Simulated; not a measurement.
# Simulated STM of honeycomb BP on Zr(0001), part 2 of 3

Wanted: filled- and empty-state images of honeycomb BP on Zr(0001).

Plane-wave DFT, PBE-D3(BJ), built-in PAW (the session's first sound run).

So far, work function, upper face (eV): step 2 (relaxation) 5.29.

## 3. Images and spectra

This step: plane-wave DFT, PBE-D3(BJ), built-in PAW; Tersoff-Hamann images.

In the Tersoff-Hamann model the current follows the density of the states between the Fermi level and the bias, at the tip's place. That density is a faint tail, so the mesh is dense, empty bands are added and converged tightly, and narrow windows give the spectrum.

input.yaml reads:

```yaml
crystal:
  lattice:
    - [3.21, 0.0, 0.0]
    - [-1.605, 2.7799415461, 0.0]
    - [0.0, 0.0, 27.718085]
  atoms:
    - { symbol: Zr, position: [0.3333333333, 0.6666666667, 0.3066589918] }
    - { symbol: Zr, position: [0.0, 0.0, 0.3994754688] }
    - { symbol: Zr, position: [0.3333333333, 0.6666666667, 0.4910713563] }
    - { symbol: Zr, position: [0.0, 0.0, 0.5870380079] }
    - { symbol: P, position: [0.0, 0.0, 0.6792162374] }
    - { symbol: B, position: [0.6666666667, 0.3333333333, 0.6538939454] }
kpoints:
  mp_grid: { grid: [24, 24, 1] }
hamiltonian:
  xc: pbe
  dispersion: d3bj
scf:
  occupations: { method: fermi_dirac, width: 0.05 }
  convergence: { dr2_threshold: 1.0e-09 }
  n_extra_bands: 15
efield:
  axis: 3
  dipole_correction: true
  ramp_position: 0.97
  ramp_width: 0.06
output:
  band_densities:
    - { e_range: [-0.2, 0] }
    - { e_range: [-0.7, 0] }
    - { e_range: [-1.5, 0] }
    - { e_range: [0, 0.2] }
    - { e_range: [0, 0.7] }
    - { e_range: [0, 1.5] }
    - { e_range: [-2.0, -1.8] }
    - { e_range: [-1.8, -1.6] }
    - { e_range: [-1.6, -1.4] }
    - { e_range: [-1.4, -1.2] }
    - { e_range: [-1.2, -1.0] }
    - { e_range: [-1.0, -0.8] }
    - { e_range: [-0.8, -0.6] }
    - { e_range: [-0.6, -0.4] }
    - { e_range: [-0.4, -0.2] }
    - { e_range: [0.2, 0.4] }
    - { e_range: [0.4, 0.6] }
    - { e_range: [0.6, 0.8] }
    - { e_range: [0.8, 1.0] }
    - { e_range: [1.0, 1.2] }
    - { e_range: [1.2, 1.4] }
    - { e_range: [1.4, 1.6] }
    - { e_range: [1.6, 1.8] }
    - { e_range: [1.8, 2.0] }
  band_residual_tolerance: 0.0001
  dos: { projected: true, e_range: [-5, 4] }
  write_potential: true
  write_density: true
  volumetric_format: npy
```

Run with:

```sh
> dft run input.yaml --threads 2 --pin off --max-ram 3072MiB --backend cpu --events-out ev --progress --plain --runs-dir out
```

Numbers of over 12 decimals in the logs are rounded to 6 here.

Output:

```text
[...]
Crystal: 6 atoms, lattice volume = 247.345 Å³
Basis set: ecut = 420 eV, 4929 PW (Γ)
Bands: 43, of which v1, the nominal top of the filled ones, is band 28 counted from 1 (27 counted from 0)
Symmetry: 6 space group operations
[...]
k-points: 61 of 576 (time reversal used)
[...]
SCF iter   1: F=—  HF=-17648.968042 eV  |F-HF|=—  |Δ(HF+E_count)|=         —  Δρ=6.63e-3  dr2=2.15e0  ethr=1.77e-3  p=-0.083 e·Å  D=-6.08e-2 V/Å  ΔV_dip=1.69 eV  dr2_dipole=2.46e-3  V_vac-E_F(+/−)=5.90/4.21 eV  ⟨swp⟩=7.2  Hψ=12424  notcnv=0  defer=83
[...]
SCF iter  10: F=-17648.910836 eV  HF=-17648.910836 eV  |F-HF|=8.62e-10  |Δ(HF+E_count)|=  9.64e-10  Δρ=2.30e-7  dr2=9.47e-10  ethr=1.79e-12  p=-0.055 e·Å  D=-4.02e-2 V/Å  ΔV_dip=1.11 eV  dr2_dipole=1.84e-10  V_vac-E_F(+/−)=5.33/4.22 eV  ⟨swp⟩=14.8  Hψ=11137  notcnv=0
SCF 1 converged in 10 iterations: F = -17648.910836 eV  dr2 = 9.47e-10
[...]
WARN: The output density's exchange-correlation potential varies sharply where the density is thin. Do not read a vacuum level from v_tot or v_xc, or from such a field of the output density. On a cell that repeats whose density bears no net charge and no dipole along the vacuum's axis use v_es (v_loc + v_h of the components); under efield.dipole_correction with no amplitude use v_es + v_field, which holds any externa [...]
SCF converged after 10 iterations
Free energy (F): -17648.910836 eV
[...]
Internal energy: -17648.855815 eV  (E = F + TS)
E sigma→0 (E₀):  -17648.883325 eV
Entropy (-TS):   -0.055020 eV (-9.170 meV/atom)
Fermi energy:    3.563518 eV
Dipole field:    D = -0.040175 V/Å  (p = -0.054916 e·Å, saw-weighted, corrected)
Work function:   Φ+ = 5.3291 eV   Φ− = 4.2155 eV
[...]
--- Band table (eV; the first three rows and the last of 61) ---
  k-point 0: bands = [... 24 lower, 3.5135, 3.5761, 4.3387, 4.4226, 4.4550, 4.4550, 4.5203, 4.5203, ... 11 higher]
  k-point 1: bands = [... 24 lower, 3.5038, 3.5892, 4.2815, 4.2951, 4.4594, 4.4953, 4.5084, 4.5598, ... 11 higher]
  k-point 2: bands = [... 24 lower, 3.4409, 3.5902, 4.0474, 4.1268, 4.3648, 4.4769, 4.6127, 4.6751, ... 11 higher]
  k-point 60: bands = [... 24 lower, 2.3746, 2.5798, 2.8538, 3.4544, 3.6683, 3.7207, 3.7762, 3.8849, ... 11 higher]
--- Band densities, each state counted as filled ---
  window                                       electrons  max residual (eV)  cut levels
  e_range: [-0.2, 0]                            1.197917             7.9e-6           0
  e_range: [-0.7, 0]                            4.500000             7.9e-6           0
  e_range: [-1.5, 0]                            8.708333             7.9e-6           0
  e_range: [0, 0.2]                             1.246528             5.0e-5           0
  e_range: [0, 0.7]                             4.166667             5.0e-5           0
  e_range: [0, 1.5]                             9.732639             5.0e-5           0
  e_range: [-2, -1.8]                           1.163194             4.9e-6           0
  e_range: [-1.8, -1.6]                         1.368056             4.7e-6           0
  e_range: [-1.6, -1.4]                         1.072917             4.6e-6           0
  e_range: [-1.4, -1.2]                         0.805556             4.5e-6           0
  e_range: [-1.2, -1]                           1.184028             4.4e-6           0
  e_range: [-1, -0.8]                           1.399306             4.1e-6           0
  e_range: [-0.8, -0.6]                         0.652778             3.8e-6           0
  e_range: [-0.6, -0.4]                         1.375000             4.0e-6           0
  e_range: [-0.4, -0.2]                         1.572917             4.7e-6           0
  e_range: [0.2, 0.4]                           1.243056             5.0e-5           0
  e_range: [0.4, 0.6]                           1.197917             4.9e-5           0
  e_range: [0.6, 0.8]                           1.149306             3.4e-5           0
  e_range: [0.8, 1]                             1.628472             3.2e-5           0
  e_range: [1, 1.2]                             1.666667             3.5e-5           0
  e_range: [1.2, 1.4]                           1.361111             3.2e-5           0
  e_range: [1.4, 1.6]                           0.788194             2.8e-5           0
  e_range: [1.6, 1.8]                           0.729167             2.7e-5           0
  e_range: [1.8, 2]                             1.100694             3.0e-5           0
```

Run time: 80 s. Hardware: 2 threads of Arm Neoverse N1, shared host; peak memory 0.95 GiB.

In the SCF lines HF is the Harris–Foulkes energy and dr2 the Hartree energy of the density residual, in eV; the loop may stop once dr2 is under the threshold and the program's other checks hold. Hψ counts applications of the Hamiltonian.

Numbers from this step:

* energy at zero smearing: -17648.8833 eV
* work function, upper face: 5.329 eV
* work function, lower face: 4.215 eV
* dipole along the normal: -0.05492 e·Å
* decay constant at -0.2 V: 1.356 Å⁻¹
* decay constant at -0.7 V: 1.405 Å⁻¹
* decay constant at -1.5 V: 1.453 Å⁻¹
* decay constant at +0.2 V: 1.323 Å⁻¹
* decay constant at +0.7 V: 1.266 Å⁻¹
* decay constant at +1.5 V: 1.177 Å⁻¹
* step between the vacuum levels: 1.114 eV

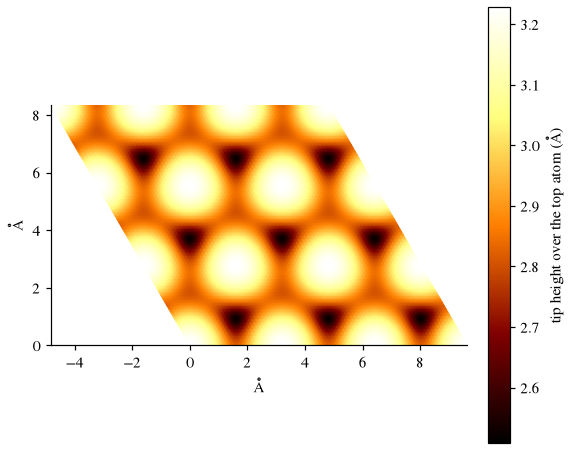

Tip height over the top atom over a1 and a2. Constant current at the density 1.644e-05 e/Å^3, sample bias +0.2 V. The cell is repeated, with its origin at the lower left corner.

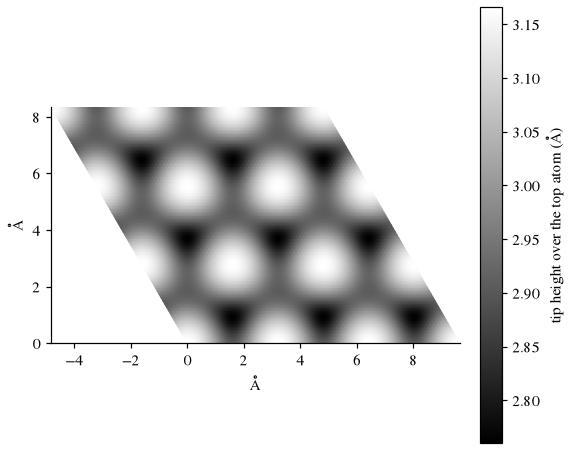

Tip height over the top atom over a1 and a2. Constant current at the density 1.305e-04 e/Å^3, sample bias +1.5 V. The cell is repeated, with its origin at the lower left corner.

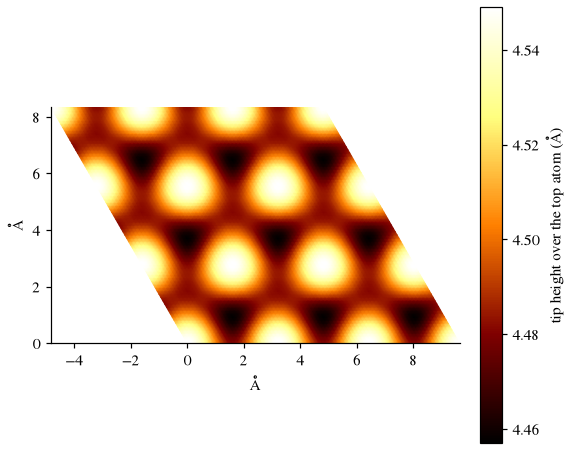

Tip height over the top atom over a1 and a2. Constant current at the density 3.821e-06 e/Å^3, sample bias +1.5 V. The cell is repeated, with its origin at the lower left corner.

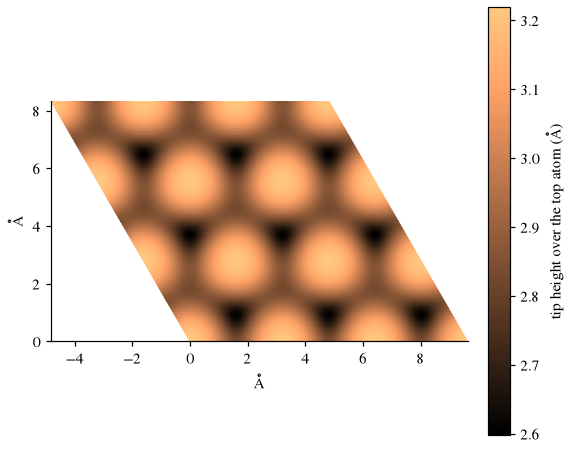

Tip height over the top atom over a1 and a2. Constant current at the density 8.246e-05 e/Å^3, sample bias -0.7 V. The cell is repeated, with its origin at the lower left corner.

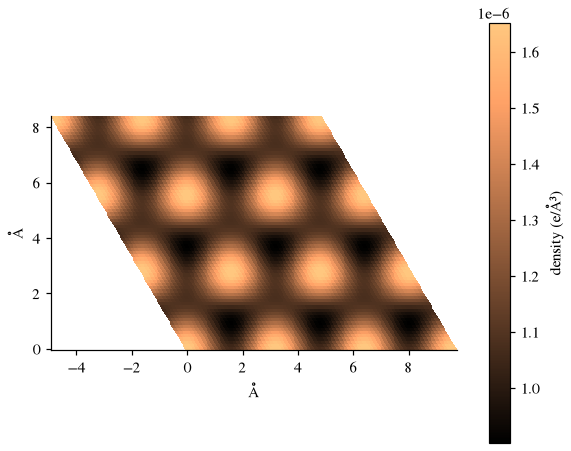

Density over a1 and a2. Constant height 4.5 Å over the top atom, sample bias -0.7 V. The cell is repeated, with its origin at the lower left corner.

The local density of states 4 A over the top atom by energy, zero at the Fermi level; values in e/(Å³ eV):

| energy (eV) | mean over the cell | over P (atom 5) | over B (atom 6) |
| --- | --- | --- | --- |
| -1.90 | 3.3e-6 | 3.9e-6 | 2.8e-6 |
| -1.70 | 4.8e-6 | 6.1e-6 | 3.8e-6 |
| -1.50 | 3.8e-6 | 7.3e-6 | 1.6e-6 |
| -1.30 | 1.8e-6 | 3.6e-6 | 7.3e-7 |
| -1.10 | 2.8e-6 | 5.5e-6 | 1.4e-6 |
| -0.90 | 3.1e-6 | 4.9e-6 | 2.0e-6 |
| -0.70 | 1.7e-6 | 2.4e-6 | 1.4e-6 |
| -0.50 | 6.4e-6 | 1.0e-5 | 4.3e-6 |
| -0.30 | 9.0e-6 | 1.3e-5 | 5.7e-6 |
| -0.10 | 8.4e-6 | 1.3e-5 | 5.5e-6 |
| 0.10 | 5.7e-6 | 8.5e-6 | 4.0e-6 |
| 0.30 | 3.1e-6 | 4.6e-6 | 2.1e-6 |
| 0.50 | 7.7e-6 | 9.9e-6 | 6.4e-6 |
| 0.70 | 9.4e-6 | 1.1e-5 | 8.4e-6 |
| 0.90 | 6.8e-6 | 7.9e-6 | 5.5e-6 |
| 1.10 | 1.4e-5 | 1.6e-5 | 1.2e-5 |
| 1.30 | 1.4e-5 | 1.6e-5 | 1.4e-5 |
| 1.50 | 2.7e-6 | 2.9e-6 | 2.5e-6 |
| 1.70 | 2.4e-6 | 2.6e-6 | 2.2e-6 |
| 1.90 | 9.6e-6 | 1.1e-5 | 9.0e-6 |

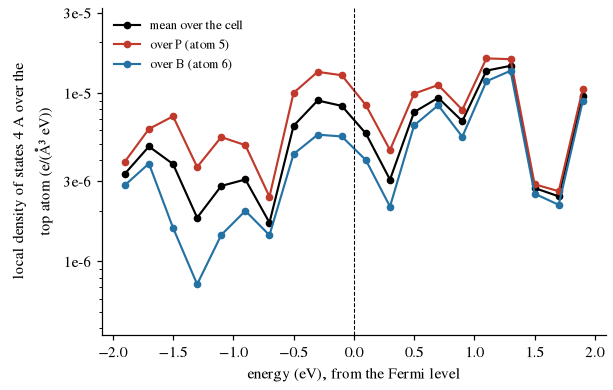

Local density of states 4 A over the top atom, plotted against energy.

States from -0.7 to 0 eV. Table of planar mean of the window's density by height over the top atom:

| height over the top atom (Å) | planar mean of the window's density (e/Å³) |
| --- | --- |
| 1.50 | 0.00526 |
| 1.75 | 0.00270 |
| 2.00 | 0.00135 |
| 2.25 | 6.7e-4 |
| 2.50 | 3.4e-4 |
| 2.75 | 1.7e-4 |
| 3.00 | 8.2e-5 |
| 3.25 | 4.1e-5 |
| 3.50 | 2.0e-5 |
| 3.75 | 1.0e-5 |
| 4.00 | 4.9e-6 |
| 4.25 | 2.4e-6 |
| 4.50 | 1.2e-6 |
| 4.75 | 6.0e-7 |
| 5.00 | 3.0e-7 |
| 5.25 | 1.5e-7 |
| 5.50 | 7.5e-8 |
| 5.75 | 3.8e-8 |
| 6.00 | 1.9e-8 |
| 6.25 | 9.7e-9 |
| 6.50 | 4.9e-9 |
| 6.75 | 2.6e-9 |
| 7.00 | 1.4e-9 |

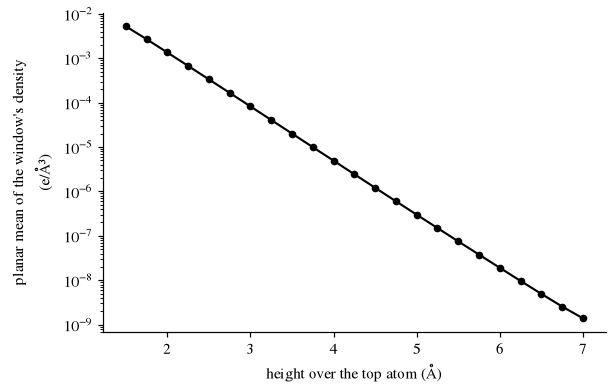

Planar mean of the window's density against height over the top atom.

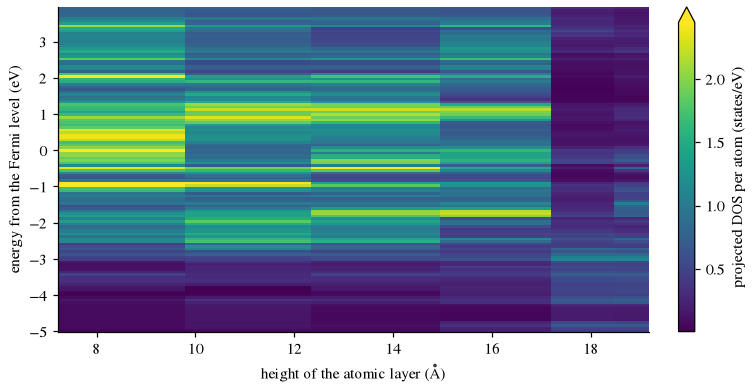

Projected DOS per atom over height of the atomic layer and energy from the Fermi level. Layers: Zr Zr Zr Zr B P from below.

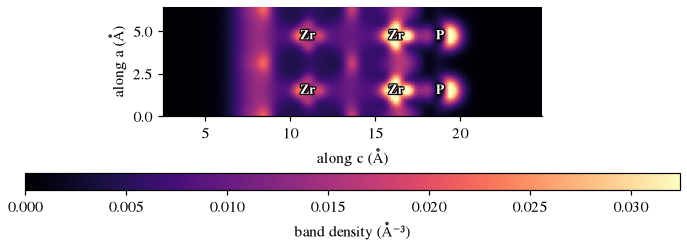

Band density in the ca plane at fractional y = 0.000, with atoms of Zr and P within 0.2 Å of it. The map starts off the cell's origin, so that atoms lie inside it. The far vacuum is left out of the map.

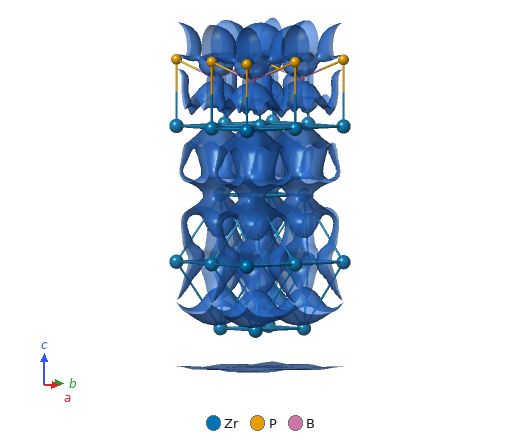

Surface of band density = 0.0082 Å⁻³, which holds about 70 % of the integral of its size. 2×2×1 cells are drawn.

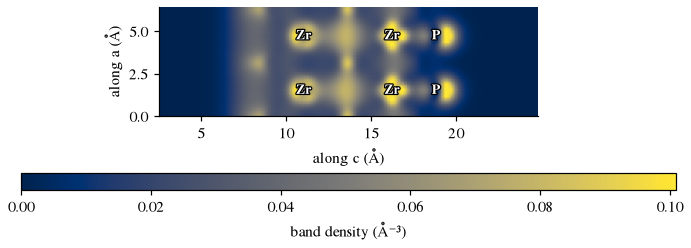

Band density in the ca plane at fractional y = 0.000, with atoms of Zr and P within 0.2 Å of it. The map starts off the cell's origin, so that atoms lie inside it. The far vacuum is left out of the map.

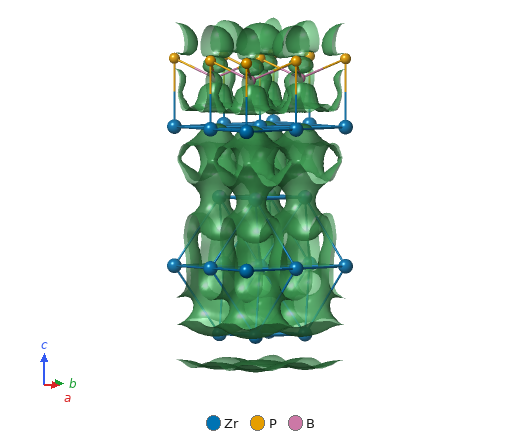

Surface of band density = 0.033 Å⁻³, which holds about 70 % of the integral of its size. 2×2×1 cells are drawn.

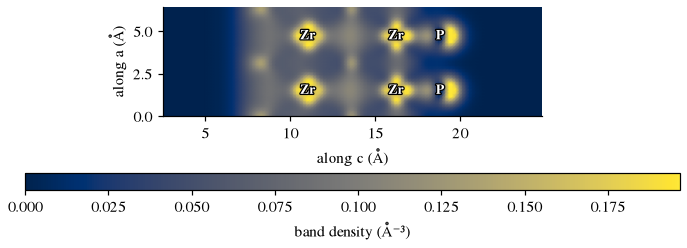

Band density in the ca plane at fractional y = 0.000, with atoms of Zr and P within 0.2 Å of it. The map starts off the cell's origin, so that atoms lie inside it. The far vacuum is left out of the map.

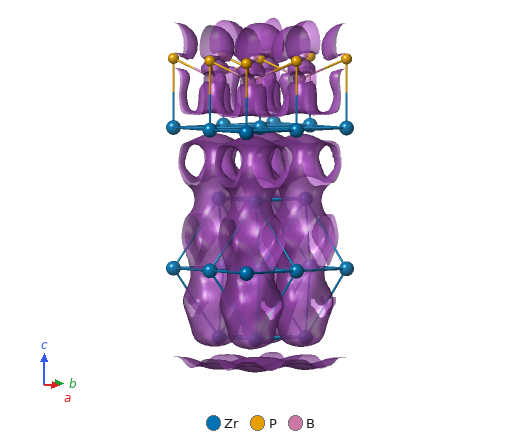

Surface of band density = 0.065 Å⁻³, which holds about 70 % of the integral of its size. 2×2×1 cells are drawn.

By hand: a state at energy E under a flat barrier decays with κ = 0.512 √(barrier in eV) Å⁻¹. For the window at +0.2 V the mean barrier is 5.33 − (+0.10) = 5.23 eV, so κ = 1.17 Å⁻¹ for states at the zone centre; the fit gives 1.32 Å⁻¹. It is larger, as for states with momentum along the surface, which decay faster.

Over the biases and setpoints the corrugation runs from 0.093 to 0.77 Å.

## 4. The same run with other settings

A run with a changed input: it repeats the earlier run that gave the images with kpoints.mp_grid.grid from [24, 24, 1] to [6, 6, 1]; its output block differs too.

input.yaml, the sections that differ from step 3:

```yaml
kpoints:
  mp_grid: { grid: [6, 6, 1] }
output:
  band_densities: [{ e_range: [-0.7, 0] }, { e_range: [0, 0.7] }]
  write_potential: true
  write_density: true
  volumetric_format: npy
# crystal, hamiltonian, scf, efield: as in step 3
```

Output:

```text
[...]
Crystal: 6 atoms, lattice volume = 247.345 Å³
Basis set: ecut = 420 eV, 4929 PW (Γ)
Bands: 43, of which v1, the nominal top of the filled ones, is band 28 counted from 1 (27 counted from 0)
Symmetry: 6 space group operations
[...]
k-points: 7 of 36 (time reversal used)
[...]
SCF iter   1: F=—  HF=-17648.955040 eV  |F-HF|=—  |Δ(HF+E_count)|=         —  Δρ=7.26e-3  dr2=2.89e0  ethr=1.77e-3  p=-0.083 e·Å  D=-6.08e-2 V/Å  ΔV_dip=1.69 eV  dr2_dipole=5.51e-3  V_vac-E_F(+/−)=5.86/4.17 eV  ⟨swp⟩=7.1  Hψ=1403  notcnv=0  defer=9
[...]
SCF iter  11: F=-17648.887429 eV  HF=-17648.887429 eV  |F-HF|=2.36e-10  |Δ(HF+E_count)|=   1.32e-9  Δρ=1.82e-7  dr2=4.32e-10  ethr=1.79e-12  p=-0.054 e·Å  D=-3.93e-2 V/Å  ΔV_dip=1.09 eV  dr2_dipole=1.18e-10  V_vac-E_F(+/−)=5.29/4.20 eV  ⟨swp⟩=11.7  Hψ=1032  notcnv=0
SCF 1 converged in 11 iterations: F = -17648.887429 eV  dr2 = 4.32e-10
[...]
SCF converged after 11 iterations
Free energy (F): -17648.887429 eV
[...]
Internal energy: -17648.813788 eV  (E = F + TS)
E sigma→0 (E₀):  -17648.850608 eV
Entropy (-TS):   -0.073641 eV (-12.273 meV/atom)
Fermi energy:    3.597187 eV
Dipole field:    D = -0.039294 V/Å  (p = -0.053712 e·Å, saw-weighted, corrected)
Work function:   Φ+ = 5.2939 eV   Φ− = 4.2047 eV
[...]
--- Band table (eV; the first three rows and the last of 7) ---
  k-point 0: bands = [... 24 lower, 3.4930, 3.5784, 4.3328, 4.4242, 4.4307, 4.4307, 4.5094, 4.5094, ... 11 higher]
  k-point 1: bands = [... 24 lower, 3.0793, 3.3285, 3.5829, 3.6635, 3.9033, 4.2839, 4.5891, 4.8197, ... 11 higher]
  k-point 2: bands = [... 24 lower, 2.2751, 2.5774, 3.0417, 3.5812, 3.6803, 4.2260, 4.4243, 4.6560, ... 11 higher]
  k-point 6: bands = [... 24 lower, 2.3666, 2.5770, 2.8498, 3.4548, 3.6366, 3.6783, 3.7761, 3.8666, ... 11 higher]
--- Band densities, each state counted as filled ---
  window                                       electrons  max residual (eV)  cut levels
  e_range: [-0.7, 0]                            4.388889             4.8e-6           0
  e_range: [0, 0.7]                             4.944444             4.6e-5           0
```

Run time: 8.5 s. Hardware: 2 threads; peak memory 0.47 GiB; 16 s of CPU time.

| quantity | this run | earlier run | difference |
| --- | --- | --- | --- |
| work function, upper face (eV) | 5.294 | 5.329 | -0.035 |
| work function, lower face (eV) | 4.205 | 4.215 | -0.011 |
| dipole along the normal (e·Å) | -0.05371 | -0.05492 | 0.0012 |
| decay constant at -0.7 V (Å⁻¹) | 1.398 | 1.405 | -0.0075 |
| corrugation at -0.7 V, setpoint from 3 Å (Å) | 0.6188 | 0.6239 | -0.0051 |
| decay constant at +0.7 V (Å⁻¹) | 1.229 | 1.266 | -0.037 |
| corrugation at +0.7 V, setpoint from 3 Å (Å) | 0.4556 | 0.5155 | -0.060 |

What moves beyond 0.01 in its unit (for the dipole 0.5 % and 5e-5 e·Å, for corrugations under 0.1 Å a tenth of their size): corrugation at +0.7 V, setpoint from 3 Å (-0.0599 Å), dipole along the normal (+0.0012 e·Å), decay constant at +0.7 V (-0.0366 Å⁻¹), work function, upper face (-0.0351 eV) and work function, lower face (-0.0107 eV).

The change shows in the results, which are not taken further.

(Part 2 of 3 ends here.)

[Logs are printed without paths, hosts, clocks, repeated set-up lines and the standing remarks that a program may print on its own settings, such as how far it seeks lower states.]

[Hosts, paths, dates, database ids (printed as entryN), source tags and the programs' standing remarks are cut or masked in the printed files.]
